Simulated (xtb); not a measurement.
# C2H9BBrSi− (SMILES C[SiH2]C[BH2-]Br) at GFN0-xTB

Aim: the vertical singlet–triplet gap of C2H9BBrSi− at GFN0-xTB, from 2 runs. 

The calculation is run with xtb 6.7.1.

4 further runs of the same task are left out: 4 set aside as unsound or not needed.

## 1. The molecule

C2H9BBrSi−: 14 atoms, total charge -1, spin state singlet. As SMILES, `C[SiH2]C[BH2-]Br`. The coordinates come from a GFN2-xTB relaxation. This is one conformer, not always the lowest.

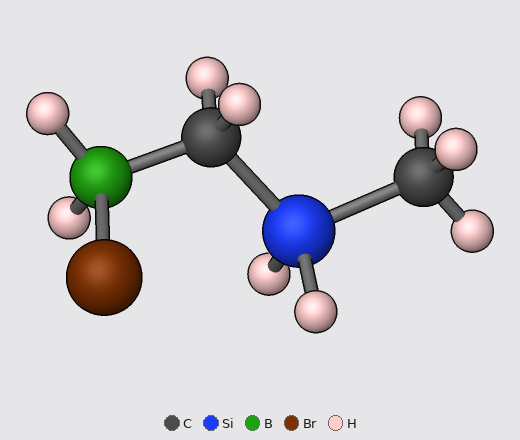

The structure, seen from a chosen angle (carbon dark grey, silicon blue, boron green, bromine brown, hydrogen pink).

## 2. Energy and forces at GFN0-xTB

File .CHRG:

```
-1
```

File .UHF:

```
0
```

File mol.xyz:

```xyz
14

C     -1.539120     0.843970     1.582440
Si    -0.623660     0.629480    -0.082350
C      0.658940    -0.739730     0.004340
B      1.455350    -1.022190    -1.406580
Br     2.524870     0.635200    -1.900210
H     -2.314610     1.600030     1.500050
H     -0.860780     1.155260     2.371780
H     -2.013740    -0.078940     1.902840
H     -0.086930     1.963180    -0.398210
H     -1.687410     0.346750    -1.073370
H      1.379680    -0.510690     0.801290
H      0.169350    -1.675090     0.309720
H      0.686790    -1.220850    -2.319330
H      2.251280    -1.926380    -1.292410
```

The run is started by

```console
$ xtb --gfn0 --grad -- mol.xyz > run.log
```

The log of the run:

```text
* xtb version 6.7.1
[...]
[WARNING] Please study the warnings concerning your input carefully
-1- prog_main_parseArguments: The use of '--gfn0' is discouraged, please use '--gfn 0' next time
########################################################################
[...]
          :  # basis functions                  50          :
[...]
          :  # electrons                        32          :
[...]
 Zeroth order Hamiltonian       ...        0 min,  0.001 sec ( 11.777%)
[...]
         ::                     SUMMARY                     ::
         :::::::::::::::::::::::::::::::::::::::::::::::::::::
         :: total energy             -17.532004685018 Eh    ::
         :: gradient norm              0.030593530120 Eh/a0 ::
         :: HOMO-LUMO gap              5.317160530362 eV    ::
         ::.................................................::
         :: H0 energy                -16.465778993088 Eh    ::
         :: repulsion energy           0.173556251344 Eh    ::
         :: electrostat energy        -1.222438357342 Eh    ::
         :: -> Gsolv                   0.000000000000 Eh    ::
         ::    -> Gsasa                0.000000000000 Eh    ::
         ::    -> Gshift               0.000000000000 Eh    ::
         :: dispersion energy         -0.004452285930 Eh    ::
         :: short-range corr.         -0.012891300002 Eh    ::
         :: add. restraining           0.000000000000 Eh    ::
         :: total charge              -1.000000000000 e     ::
         :::::::::::::::::::::::::::::::::::::::::::::::::::::
[...]
        16        2.0000           -0.4134931             -11.2517 (HOMO)
        17                         -0.2180910              -5.9346 (LUMO)
[...]
     #   Z          covCN         q      C6AA      α(0)
     1   6 C        3.648    -0.692    43.464     9.576
     2  14 Si       3.590     0.545   136.712    21.684
     3   6 C        3.631    -0.365    32.124     8.246
     4   5 B        3.575    -0.144    39.777    10.192
     5  35 Br       0.861    -0.402   191.744    22.341
     6   1 H        0.925     0.087     1.912     2.163
     7   1 H        0.925     0.096     1.824     2.112
     8   1 H        0.925     0.093     1.853     2.129
     9   1 H        0.916    -0.160     8.228     4.486
    10   1 H        0.913    -0.184     9.700     4.871
    11   1 H        0.923     0.063     2.159     2.298
    12   1 H        0.923     0.035     2.512     2.479
    13   1 H        0.921     0.017     2.780     2.607
    14   1 H        0.921     0.011     2.867     2.648
[...]
          | TOTAL ENERGY              -17.532004685018 Eh   |
          | GRADIENT NORM               0.030593530120 Eh/α |
          | HOMO-LUMO GAP               5.317160530362 eV   |
           -------------------------------------------------
[...]
```

Standard error:

```text
normal termination of xtb
```

Run time: 0.047 s. Hardware: 1 thread of Intel Xeon Platinum 8375C at 2.90GHz (Ice Lake), shared host.

## 3. The triplet, same level

File xcontrol:

```
$chrg -1
$spin 2
$end
```

File coord:

```
$coord
     -2.908515272934      1.594872157400      2.990378208653  c
     -1.178546594884      1.189544800929     -0.155618946363  si
      1.245216132561     -1.397887106169      0.008201411381  c
      2.750212915474     -1.931659147331     -2.658050972376  b
      4.771312800284      1.200354034362     -3.590876479275  br
     -4.373978985320      3.023618491185      2.834683673245  h
     -1.626638453555      2.183125002735      4.482014627865  h
     -3.805417086204     -0.149174980278      3.595846458983  h
     -0.164273892014      3.709872533343     -0.752507840087  h
     -3.188742759955      0.655262533714     -2.028375330390  h
      2.607217339624     -0.965064234585      1.514218646401  h
      0.320025119205     -3.165461334099      0.585285975319  h
      1.297845005132     -2.307072139249     -4.382898492628  h
      4.254302629848     -3.640330611957     -2.442300940728  h
$end
```

The run is started by

```console
$ xtb coord --grad --gfn 0 --input xcontrol --parallel 1 > xtb.out 2> xtb.err
```

The log of the run:

```text
* xtb version 6.7.1
[...]
          :  # basis functions                  50          :
[...]
          :  # electrons                        32          :
[...]
 Zeroth order Hamiltonian       ...        0 min,  0.000 sec (  9.337%)
[...]
         ::                     SUMMARY                     ::
         :::::::::::::::::::::::::::::::::::::::::::::::::::::
         :: total energy             -17.337800788951 Eh    ::
         :: gradient norm              0.072660275275 Eh/a0 ::
         :: HOMO-LUMO gap              0.080638069331 eV    ::
         ::.................................................::
         :: H0 energy                -16.271575097016 Eh    ::
         :: repulsion energy           0.173556251340 Eh    ::
         :: electrostat energy        -1.222438357342 Eh    ::
         :: -> Gsolv                   0.000000000000 Eh    ::
         ::    -> Gsasa                0.000000000000 Eh    ::
         ::    -> Gshift               0.000000000000 Eh    ::
         :: dispersion energy         -0.004452285930 Eh    ::
         :: short-range corr.         -0.012891300002 Eh    ::
         :: add. restraining           0.000000000000 Eh    ::
         :: total charge              -1.000000000000 e     ::
         :::::::::::::::::::::::::::::::::::::::::::::::::::::
[...]
        17        0.8263           -0.2180910              -5.9346 (HOMO)
        18        0.1737           -0.2151276              -5.8539 (LUMO)
[...]
     #   Z          covCN         q      C6AA      α(0)
     1   6 c        3.648    -0.692    43.464     9.576
     2  14 si       3.590     0.545   136.712    21.684
     3   6 c        3.631    -0.365    32.124     8.246
     4   5 b        3.575    -0.144    39.777    10.192
     5  35 br       0.861    -0.402   191.744    22.341
     6   1 h        0.925     0.087     1.912     2.163
     7   1 h        0.925     0.096     1.824     2.112
     8   1 h        0.925     0.093     1.853     2.129
     9   1 h        0.916    -0.160     8.228     4.486
    10   1 h        0.913    -0.184     9.700     4.871
    11   1 h        0.923     0.063     2.159     2.298
    12   1 h        0.923     0.035     2.512     2.479
    13   1 h        0.921     0.017     2.780     2.607
    14   1 h        0.921     0.011     2.867     2.648
[...]
          | TOTAL ENERGY              -17.337800788951 Eh   |
          | GRADIENT NORM               0.072660275275 Eh/α |
          | HOMO-LUMO GAP               0.080638069331 eV   |
           -------------------------------------------------
[...]
```

Standard error:

```text
normal termination of xtb
```

Wall time 0.043 s (1 thread of Intel Xeon Platinum 8375C at 2.90GHz (Ice Lake), shared host).

## 4. Outcome

Level: GFN0-xTB.

| quantity | value |
| --- | --- |
| singlet: total energy | -17.53200 Eh |
| singlet: HOMO energy | -11.25 eV |
| singlet: LUMO energy | -5.93 eV |
| singlet: HOMO–LUMO gap | 5.32 eV |
| singlet: dispersion energy | -11.69 kJ/mol |
| singlet: largest force on an atom | 0.767 eV/Å |
| singlet: mean polarisability (D4 model) | 97.8 bohr³ |
| triplet: total energy | -17.33780 Eh |
| triplet: HOMO energy (partly filled) | -5.93 eV |
| triplet: LUMO energy | -5.85 eV |
| triplet: dispersion energy | -11.69 kJ/mol |
| triplet: largest force on an atom | 2.835 eV/Å |
| triplet: mean polarisability (D4 model) | 97.8 bohr³ |
| vertical energy of the triplet above the singlet | 5.285 eV |

What this shows: The method runs without spin polarisation, so open shells lack the exchange term that lowers high spin: such gaps come out too high and can have the wrong sign. The largest force (singlet) is 0.77 eV/Å: the shape isn't a stationary point for this species at this level. At this shape the triplet lies 5.28 eV (122 kcal/mol) above the singlet. For an anion a state so high probably lies above electron detachment.
